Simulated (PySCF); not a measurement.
## NMR shielding calculation, with input and output: C$_{8}$H$_{10}$

- system: C$_{8}$H$_{10}$
- method: GIAO PBE0/pcSseg-1 NMR shielding, non-relativistic, gas phase (PySCF 2.14.0)

The geometry comes from this level: GFN2-xTB. Figures and captions count atoms from 1; the log counts them from 0 in places.

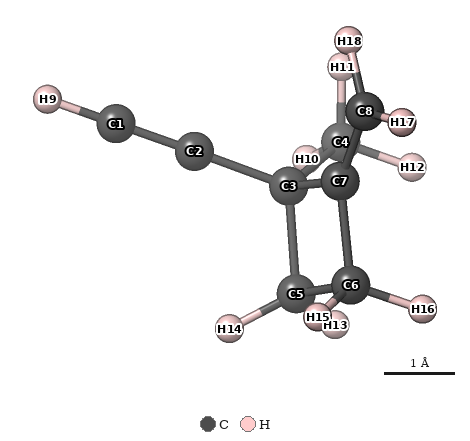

The input geometry (ball-and-stick view, seen at a tilt; atoms are numbered from 1 in the order of the input). Bond lengths as drawn: C–C 1.20 to 1.55 Å and C–H 1.05 to 1.09 Å.

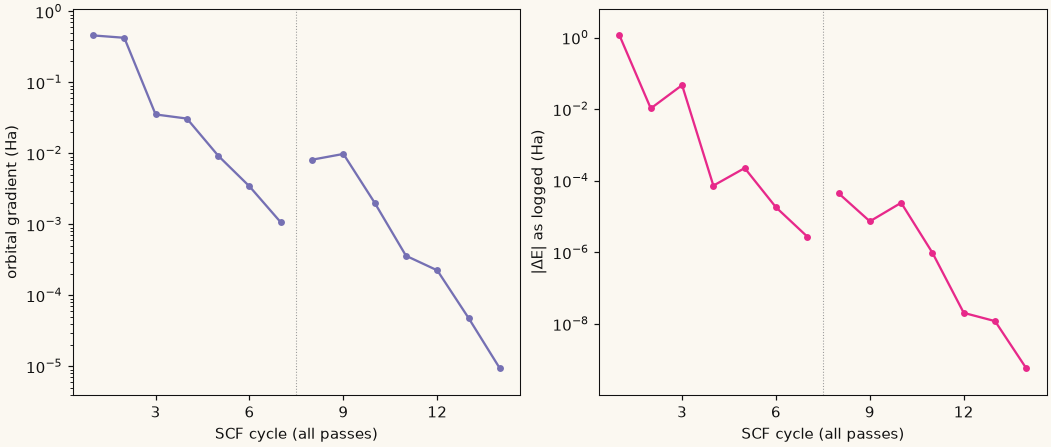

Convergence of the self-consistent field: orbital gradient and size of the energy change against the SCF cycle. The dotted line marks the change from a coarse to the final integration grid. The first 7 cycles use a coarse grid, the final grid takes over at cycle 8, and the field converges after 14 cycles in all.

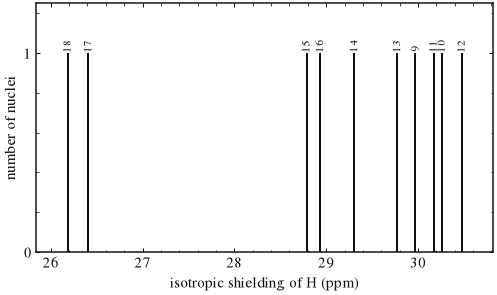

Isotropic shieldings of the hydrogen nuclei in this fixed geometry, labelled by atom number; shielding grows to the right, so chemical shift grows to the left. The least shielded is H18 (26.2 ppm), the most shielded H12 (30.5 ppm).

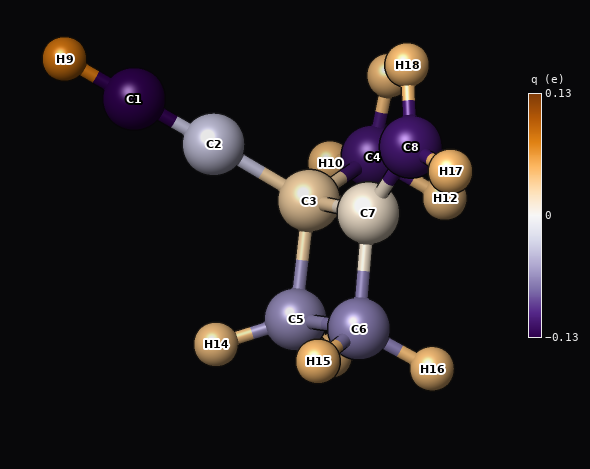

Hirshfeld charges, as the colour of each atom (ball-and-stick view, seen at a tilt; atoms are numbered from 1 in the order of the input). By element: C −0.13 to +0.03 and H +0.04 to +0.09 e.

The input and output of the run follow.

## Input file
```
{"job": {"kind": "nmr", "xc": "PBE0", "basis": "pcSseg-1"}, "charge": 0, "multiplicity": 1}
C     -0.033561     2.835251    -0.418960
C      0.166326     1.663901    -0.273550
C      0.391598     0.243672    -0.114369
C      1.712136    -0.009568     0.610042
C      0.193632    -0.578789    -1.416924
C     -0.975923    -1.334867    -0.762079
C     -0.796507    -0.499801     0.475156
C     -1.417474    -0.417886     1.631686
H     -0.203644     3.862564    -0.545562
H      2.540372     0.396109     0.031948
H      1.702437     0.470083     1.586460
H      1.863191    -1.078326     0.746460
H      1.049158    -1.197898    -1.678076
H     -0.088087     0.025405    -2.276841
H     -1.940538    -1.209889    -1.253172
H     -0.800745    -2.399943    -0.609976
H     -2.259059    -1.048712     1.867261
H     -1.112072     0.285012     2.388839
```

The first line tells a small driver script what to run in PySCF; the rest is the geometry in Å.

Command:
```bash
OMP_NUM_THREADS=1 python <driver script> task.json out
```

## Log
```
coarse grid: 14888 points
cycle   1  E = -310.2193311702  dE =  1.145e+00  |g| = 4.600e-01  |ddm| = 4.047e+00
cycle   2  E = -310.2297829506  dE = -1.045e-02  |g| = 4.259e-01  |ddm| = 9.899e-01
cycle   3  E = -310.2765375894  dE = -4.675e-02  |g| = 3.542e-02  |ddm| = 4.398e-01
cycle   4  E = -310.2766102978  dE = -7.271e-05  |g| = 3.099e-02  |ddm| = 5.854e-02
cycle   5  E = -310.2768355891  dE = -2.253e-04  |g| = 9.286e-03  |ddm| = 3.579e-02
cycle   6  E = -310.2768536499  dE = -1.806e-05  |g| = 3.433e-03  |ddm| = 1.018e-02
cycle   7  E = -310.2768563900  dE = -2.740e-06  |g| = 1.069e-03  |ddm| = 2.919e-03
final grid: 143384 points
cycle   8  E = -310.3291165403  dE = -4.459e-05  |g| = 8.162e-03  |ddm| = 6.444e-02
cycle   9  E = -310.3291092257  dE =  7.315e-06  |g| = 9.840e-03  |ddm| = 2.034e-02
cycle  10  E = -310.3291333614  dE = -2.414e-05  |g| = 2.016e-03  |ddm| = 1.185e-02
cycle  11  E = -310.3291343275  dE = -9.661e-07  |g| = 3.616e-04  |ddm| = 1.913e-03
cycle  12  E = -310.3291343478  dE = -2.027e-08  |g| = 2.253e-04  |ddm| = 4.814e-04
cycle  13  E = -310.3291343597  dE = -1.192e-08  |g| = 4.801e-05  |ddm| = 2.052e-04
cycle  14  E = -310.3291343602  dE = -5.691e-10  |g| = 9.358e-06  |ddm| = 5.528e-05
converged SCF energy = -310.3291343602

GIAO shielding tensors (ppm)
atom      isotropic    diamagn.    paramagn.     s11        s22        s33       span
  0 C      110.940     259.084    -148.143     48.269     48.621    235.931    187.662
  1 C       91.985     258.754    -166.769    -15.122     -9.472    300.549    315.671
  2 C      148.755     244.203     -95.448    141.482    148.474    156.310     14.828
  3 C      156.558     242.456     -85.898    141.347    146.517    181.811     40.464
  4 C      153.702     250.197     -96.495    129.878    152.432    178.795     48.917
  5 C      159.669     248.340     -88.670    148.281    154.943    175.784     27.503
  6 C       23.737     261.292    -237.555    -89.488     19.571    141.127    230.616
  7 C       71.598     252.692    -181.094    -41.690     89.757    166.727    208.418
  8 H       29.972      34.836      -4.864     25.104     25.153     39.659     14.555
  9 H       30.259      28.521       1.739     26.859     27.969     35.950      9.091
 10 H       30.171      29.033       1.138     26.501     28.410     35.603      9.102
 11 H       30.476      29.749       0.727     26.691     28.845     35.892      9.201
 12 H       29.774      30.821      -1.047     26.993     28.150     34.179      7.186
 13 H       29.307      30.279      -0.973     26.523     27.907     33.491      6.968
 14 H       28.786      29.164      -0.378     25.362     26.692     34.303      8.941
 15 H       28.935      29.363      -0.428     25.552     26.753     34.500      8.948
 16 H       26.409      29.451      -3.041     23.327     25.577     30.324      6.997
 17 H       26.184      31.215      -5.031     22.301     25.328     30.922      8.621
```

## Summary

- outcome: converged
- total energy: −310.329134 hartree
- HOMO: −7.22 eV
- LUMO: 0.07 eV
- dipole moment: 0.83 D
- isotropic shielding, C: 23.7 to 159.7 ppm
- isotropic shielding, H: 26.2 to 30.5 ppm
- hardware: 1 CPU thread, shared host
- wall time: 28 s
- peak memory: 0.84 GiB

Hardware: one thread of Arm Neoverse V2. The machine was shared with other jobs.
